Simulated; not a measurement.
Below: the electronic bands of Ge wire along [111], 24 atoms a period, H-terminated.

Computed with an electronic-structure code: DFT PBE, plane waves, PAW; relaxation at a fixed period. Run with stretch 1.02, cutoff 420 eV, 1×1×6 k-mesh, Fermi-Dirac occupations, smearing width 0.05 eV, PAW set soft 2. Values taken over the cell's volume include its vacuum. The program's warnings: k point list ram cut and stress SCF threshold loose.

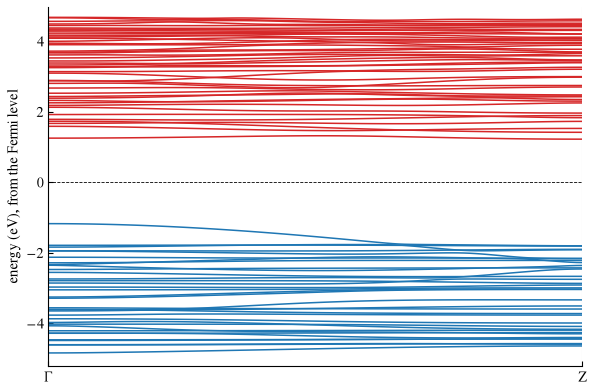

Electronic bands along the path; lines of filled and empty bands in two colours.

What does this show?

The 362 valence electrons fill 181 bands exactly, which allows a gap. The path shows an indirect gap of 2.40 eV (valence top at Γ, conduction bottom at Z). The least direct gap is 2.43 eV.

The electronic bands at the labelled points (eV, zero at the Fermi level; v1 is the highest filled band, c1 the lowest empty one):

| point | v4 | v3 | v2 | v1 | c1 | c2 | c3 | c4 |
| --- | --- | --- | --- | --- | --- | --- | --- | --- |
| Γ | -1.95 | -1.84 | -1.79 | -1.18 | 1.25 | 1.58 | 1.67 | 1.73 |
| Z | -1.92 | -1.90 | -1.81 | -1.80 | 1.22 | 1.42 | 1.52 | 1.73 |

Run time: 43 min on 4 threads of Arm Neoverse V1, shared host (relaxation of atoms and bands, PBE, Ge12H13, 50 atoms, k-mesh 1×1×6, cutoff 420 eV).

[Hosts, paths, dates, database ids (printed as entryN), source tags and the programs' standing remarks are cut or masked in the printed files.]
